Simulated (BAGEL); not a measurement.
# C2H6N− (SMILES C[N-]C): HF/def2-SVPD (density fitting with qzvpp-jkfit)

Aim: the vertical ionisation energy of C2H6N− at HF/def2-SVPD (density fitting with qzvpp-jkfit), from 2 runs. 

The calculation is run with BAGEL 1.2.2.

1 further run of the same task is left out (set aside as unsound or not needed).

### Step 1. The molecule

C2H6N−: 9 atoms, total charge -1, spin state singlet. SMILES: `C[N-]C`. Geometry: relaxed at PBE0-D4/def2-TZVPD.

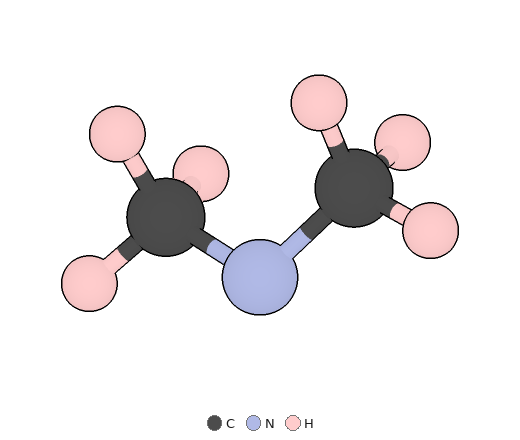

Viewed from a chosen angle; carbon dark grey, nitrogen light blue, hydrogen pink.

### Step 2. A single-point energy at HF/def2-SVPD (density fitting with qzvpp-jkfit)

calc.json reads:

```json
{ "bagel": [

{
  "title": "molecule",
  "basis": "def2-svpd.json",
  "df_basis": "qzvpp-jkfit",
  "angstrom": true,
  "geometry": [
    { "atom": "C", "xyz": [   -0.215500,    0.815400,   -0.773200 ] },
    { "atom": "N", "xyz": [    0.473300,   -0.400500,   -0.660100 ] },
    { "atom": "C", "xyz": [    0.310000,   -0.895300,    0.641500 ] },
    { "atom": "H", "xyz": [   -1.330600,    0.752000,   -0.567800 ] },
    { "atom": "H", "xyz": [   -0.118500,    1.248200,   -1.781900 ] },
    { "atom": "H", "xyz": [    0.125500,    1.624700,   -0.053300 ] },
    { "atom": "H", "xyz": [   -0.767300,   -1.081600,    0.948500 ] },
    { "atom": "H", "xyz": [    0.834500,   -1.854000,    0.783400 ] },
    { "atom": "H", "xyz": [    0.688700,   -0.208900,    1.463000 ] }
  ]
},
{ "title": "hf", "charge": -1 },
{ "title": "print", "file": "orbitals.molden", "orbitals": true }

]}
```

The basis set def2-SVPD is read from a file made from the Basis Set Exchange's data (not shown).

The run is started by

```bash
$ BAGEL_NUM_THREADS=1 BAGEL calc.json > calc.out
```

The program printed:

```text
* using 1 threads per process

  ===============================================================
  ===============================================================

  *** Geometry ***

  { "atom" : "C", "xyz" : [     -0.407236,      1.540883,     -1.461136 ] },
  { "atom" : "N", "xyz" : [      0.894407,     -0.756835,     -1.247408 ] },
  { "atom" : "C", "xyz" : [      0.585815,     -1.691872,      1.212259 ] },
  { "atom" : "H", "xyz" : [     -2.514470,      1.421074,     -1.072986 ] },
  { "atom" : "H", "xyz" : [     -0.223933,      2.358756,     -3.367303 ] },
  { "atom" : "H", "xyz" : [      0.237161,      3.070238,     -0.100722 ] },
  { "atom" : "H", "xyz" : [     -1.449987,     -2.043928,      1.792405 ] },
  { "atom" : "H", "xyz" : [      1.576976,     -3.503552,      1.480411 ] },
  { "atom" : "H", "xyz" : [      1.301454,     -0.394764,      2.764669 ] },

  Number of auxiliary basis functions:      335

  Since a DF basis is specified, we compute 2- and 3-index integrals:
    o Being stored without compression. Storage requirement is 0.031 GB

  Number of basis functions:      108
  Number of electrons      :       25

    * METHOD: MOLECULE                             0.13

  *** RHF ***

  === Nuclear Repulsion ===
    77.5450313998

      * DIIS with orbital gradients will be used.

  === RHF iteration (def2-svpd.json) ===
      0       -133.22228296          0.02166402           0.03
      1       -133.35014143          0.01781050           0.03
      2       -133.48308267          0.00207003           0.03
      3       -133.48598993          0.00090740           0.03
      4       -133.48643019          0.00013856           0.03
      5       -133.48645117          0.00002993           0.03
      6       -133.48645238          0.00000664           0.03
      7       -133.48645244          0.00000205           0.03
      8       -133.48645244          0.00000061           0.03
      9       -133.48645244          0.00000029           0.03
     10       -133.48645244          0.00000008           0.03
     11       -133.48645244          0.00000003           0.03
     12       -133.48645244          0.00000001           0.03
     13       -133.48645244          0.00000000           0.03
    * SCF iteration converged.

    * Permanent dipole moment:
           (    0.371888,    -0.314861,    -0.518873) a.u.

    * METHOD: HF                                   0.58

    * METHOD: PRINT                                0.03

  ===============================================================
```

Wall time 0.86 s (1 thread of Arm Neoverse V1, shared host); peak memory 0.1 GiB.

### Step 3. Doublet neutral C2H6N

input.json reads:

```json
{ "bagel": [

{
  "title": "molecule",
  "basis": "def2-svpd.json",
  "df_basis": "qzvpp-jkfit",
  "angstrom": "true",
  "geometry": [
    { "atom": "C", "xyz": [      -0.215500,       0.815400,      -0.773200 ] },
    { "atom": "N", "xyz": [       0.473300,      -0.400500,      -0.660100 ] },
    { "atom": "C", "xyz": [       0.310000,      -0.895300,       0.641500 ] },
    { "atom": "H", "xyz": [      -1.330600,       0.752000,      -0.567800 ] },
    { "atom": "H", "xyz": [      -0.118500,       1.248200,      -1.781900 ] },
    { "atom": "H", "xyz": [       0.125500,       1.624700,      -0.053300 ] },
    { "atom": "H", "xyz": [      -0.767300,      -1.081600,       0.948500 ] },
    { "atom": "H", "xyz": [       0.834500,      -1.854000,       0.783400 ] },
    { "atom": "H", "xyz": [       0.688700,      -0.208900,       1.463000 ] }
  ]
},

{ "title": "uhf", "nopen": 1 },

{ "title": "print", "file": "orbitals.molden", "orbitals": "true" }

]}
```

The basis set def2-SVPD is read from a file made from the Basis Set Exchange's data (not shown).

The run is started by

```bash
$ BAGEL_NUM_THREADS=1 BAGEL input.json > input.out
```

The program printed:

```text
* using 1 threads per process

  ===============================================================
  ===============================================================

  *** Geometry ***

  { "atom" : "C", "xyz" : [     -0.407236,      1.540883,     -1.461136 ] },
  { "atom" : "N", "xyz" : [      0.894407,     -0.756835,     -1.247408 ] },
  { "atom" : "C", "xyz" : [      0.585815,     -1.691872,      1.212259 ] },
  { "atom" : "H", "xyz" : [     -2.514470,      1.421074,     -1.072986 ] },
  { "atom" : "H", "xyz" : [     -0.223933,      2.358756,     -3.367303 ] },
  { "atom" : "H", "xyz" : [      0.237161,      3.070238,     -0.100722 ] },
  { "atom" : "H", "xyz" : [     -1.449987,     -2.043928,      1.792405 ] },
  { "atom" : "H", "xyz" : [      1.576976,     -3.503552,      1.480411 ] },
  { "atom" : "H", "xyz" : [      1.301454,     -0.394764,      2.764669 ] },

  Number of auxiliary basis functions:      335

  Since a DF basis is specified, we compute 2- and 3-index integrals:
    o Being stored without compression. Storage requirement is 0.031 GB

  Number of basis functions:      108
  Number of electrons      :       25

    * METHOD: MOLECULE                             0.13

  *** Open-shell HF ***

  === Nuclear Repulsion ===
    77.5450313998

      * DIIS with orbital gradients will be used.

  === UHF iteration (def2-svpd.json) ===
      0       -133.37579415          0.02726719           0.06
      1       -133.49815207          0.01391975           0.07
      2       -133.52097325          0.00598056           0.07
      3       -133.52651757          0.00173549           0.07
      4       -133.52767525          0.00041907           0.07
      5       -133.52774614          0.00013068           0.07
      6       -133.52776982          0.00002212           0.07
      7       -133.52777349          0.00000765           0.07
      8       -133.52777468          0.00000347           0.07
      9       -133.52777513          0.00000117           0.07
     10       -133.52777521          0.00000046           0.07
     11       -133.52777522          0.00000020           0.07
     12       -133.52777522          0.00000011           0.07
     13       -133.52777522          0.00000007           0.07
     14       -133.52777522          0.00000003           0.07
     15       -133.52777522          0.00000001           0.07
     16       -133.52777522          0.00000000           0.07
    * SCF iteration converged.

    * S^2 (UHF) is 0.7649

    * Permanent dipole moment:
           (    0.362820,    -0.307086,    -0.506076) a.u.

    * METHOD: UHF                                  1.25

    * METHOD: PRINT                                0.03

  ===============================================================
```

Wall time 1.6 s (1 thread of Arm Neoverse V1, shared host); peak memory 0.1 GiB.

### Step 4. Results

At HF/def2-SVPD (density fitting with qzvpp-jkfit):

```
                                                             quantity          value
                                         singlet C2H6N−: total energy  -133.48645 Eh
                                          singlet C2H6N−: HOMO energy       -1.24 eV
                                          singlet C2H6N−: LUMO energy        7.20 eV
singlet C2H6N−: HOMO–LUMO gap (to an unbound level, set by the basis)        8.44 eV
                                  doublet neutral C2H6N: total energy  -133.52778 Eh
                                 doublet neutral C2H6N: dipole moment         1.76 D
                                          doublet neutral C2H6N: ⟨S²⟩          0.765
                  vertical detachment energy (to the doublet neutral)      -1.124 eV
```

The species is unbound against losing an electron at this level, by 1.12 eV (−108 kJ/mol); missing correlation or diffuse functions can give that sign where the real anion is bound.
